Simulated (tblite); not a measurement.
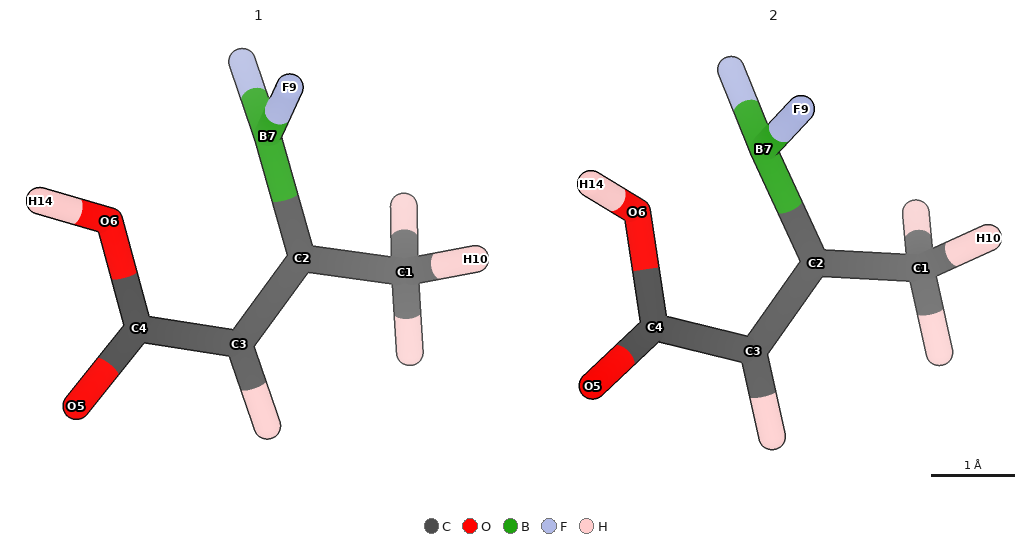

Two geometries of C4H5BF2O2, drawn at one scale. One is the start of a relaxation, the other its converged end. Style: stick. Shown at a tilt.

Theory: GFN2-xTB geometry optimisation, gas phase in tblite 0.8.0. 

### Which one is relaxed?

Structure 2 is the relaxed one. The atom that moves furthest after the best rigid fit is an H atom (0.53 Å). By element the largest moves are H 0.53 Å, F 0.52 Å, O 0.46 Å, B 0.32 Å, C 0.11 Å. Among the contacts that change: B–O 2.413 → 1.769 Å, B–F 1.452 → 1.341 Å, B–F 1.434 → 1.349 Å, C–O 1.252 → 1.194 Å. Bond angles that change, for instance: C–C–O 117.2° → 108.1°, C–C–B 121.0° → 112.0°, C–O–H 123.5° → 114.5°. Among other motions, torsion angles change about C–O by about 20°. Over 82 geometry steps the energy falls by 25.6 kcal/mol. Cost: 1.8 s on 1 thread of Intel(R) Xeon(R) Processor @ 2.50GHz, on a shared host.
